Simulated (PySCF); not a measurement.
**C4H12S3Si (SMILES CS[Si](C)(SC)SC): density, localisation and related maps**

The calculation's input:

```
{"job": {"xc": "WP04", "basis": "6-31G*", "kind": "nmr", "pop": true}, "charge": 0, "multiplicity": 1}
C     -0.483974    -2.714806     0.115250
S     -1.063660    -1.141416     0.817061
Si     0.116737     0.236469    -0.374671
C     -0.446546     0.216694    -2.190341
S      2.187960    -0.370202    -0.358863
C      2.685340     0.141717     1.316251
S     -0.063894     2.183358     0.529152
C     -1.868942     2.272944     0.710657
H     -0.800778    -3.494989     0.798918
H     -0.938652    -2.864549    -0.858607
H      0.598523    -2.699219     0.032528
H     -1.530258     0.243599    -2.265208
H     -0.047940     1.071449    -2.728600
H     -0.095107    -0.681004    -2.689987
H      2.559898     1.215260     1.411811
H      3.729965    -0.130224     1.422836
H      2.083434    -0.382374     2.052075
H     -2.329697     2.333165    -0.269765
H     -2.220478     1.400033     1.250316
H     -2.077079     3.174772     1.276151
```

Run with:

```sh
OMP_NUM_THREADS=1 python ens_run.py task.json out
```

Geometry: GFN2-xTB.

All numbers below come from PySCF, WP04/6-31G*, SCF density, gas phase, non-relativistic.

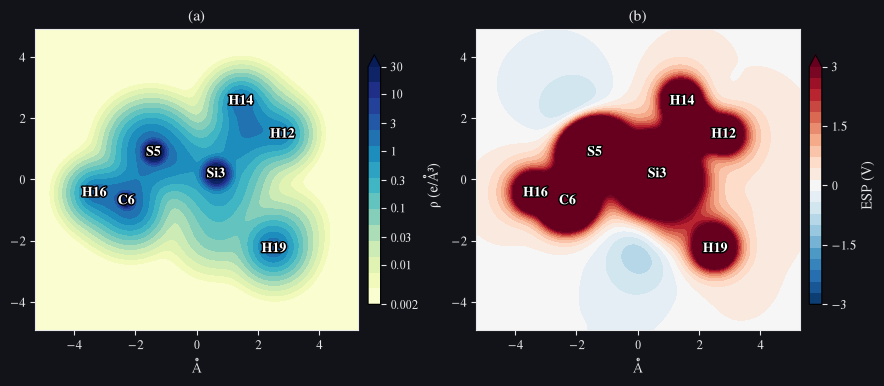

Figure 1. (a) electron density; (b) electrostatic potential on the plane of atoms S5, C6 and H16.

### Describe what can be read from this map.

- The section cuts through Si, S, C and H sites.
- C–S (1.82 Å): the density is about 1.2 e/Å³ at the midpoint.
- Si–S (2.16 Å): the density is about 0.82 e/Å³ at the midpoint.
- C–H (1.08 Å): the density is about 2.1 e/Å³ at the midpoint.
- In this plane, outside the dense part of the molecule, the potential is most negative (−0.9 V) near S7, which lies off the plane.

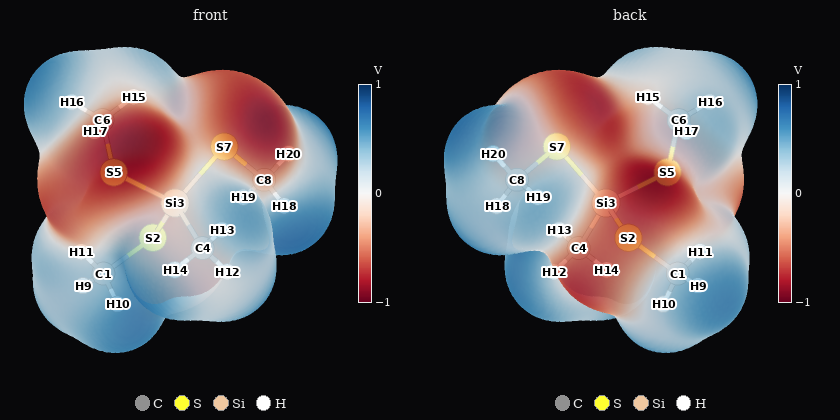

Figure 2. The molecular electrostatic potential painted on the density surface at 0.001 e/bohr³, seen from the front and from behind; the colour scale runs from red (negative) to blue (positive).

### Which sites attract a positive test charge, and which a negative one?

A positive charge is drawn to the negative regions and a negative charge to the positive ones. The most negative region (about −0.9 V, or −21 kcal/mol for a unit charge) lies over S2, S5 and S7, the most positive (about +0.7 V, or +16 kcal/mol for a unit charge) over H10, H18 and H20.

### What dipole moment does the calculation give?

Its dipole moment is 1.18 D.

The WP04/6-31G* NMR shielding run behind this (20 atoms in its input) took 39 s on one thread of Arm Neoverse V2, with a peak memory of 0.83 GiB. The host was shared, so the time is rough.
